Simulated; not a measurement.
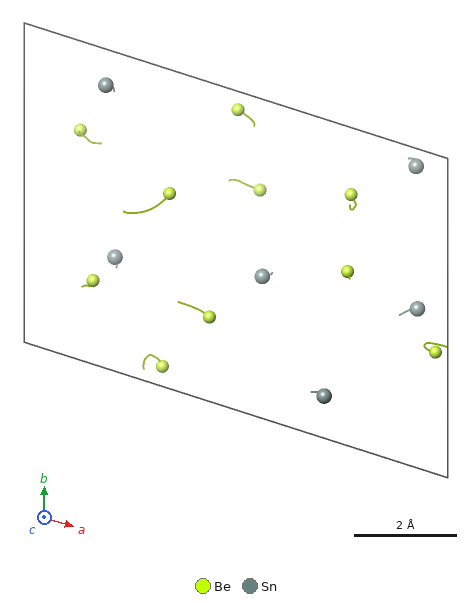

Molecular dynamics of an amorphous cell of composition Be₅Sn₃ (16 atoms in the cell), 40 fs long. Lines trace each atom's path, in the colour of its element; spheres stand at the starting positions. Seen along the c axis in the simulation cell.

Theory: DFT, PAW plane waves, PBE. Settings: plane-wave cutoff 420 eV; k-point mesh 2 × 3 × 3; Fermi-Dirac smearing 0.05 eV; Langevin thermostat and barostat (NPT); set temperature 2000 K; time step 1 fs; target pressure 10 GPa.

> How do the atoms move?

Root-mean-square distances from the starting positions over the second half, with the common drift of all atoms taken out: Be 0.47 Å, Sn 0.22 Å. The run lasts only 40 fs, too short to tell vibration from diffusion. The conserved quantity stays between −0.15 and 0.074 meV per atom of its start. A straight-line fit has a slope that amounts to −0.11 meV per atom over 40 fs (under 0.1 % of the mean kinetic energy), and the ripple about it is 0.1 % of the kinetic energy's fluctuation. With a drift under 2 % and a ripple under 7 %, the integration is accurate.

Limits of the set-up: the k-point mesh may be coarse for a cell with partly filled bands; the periodic images lie only 5.3 Å apart, so the values are limited by the cell's size.

Cost: the run behind this (16 atoms in its input) took 3.9 min on 2 threads (processor not recorded). Launch command: `dft run input.yaml --threads 2 --pin off --max-ram 2560MiB --backend cpu --events-out ev --progress --plain --runs-dir out`. The program was a development build.
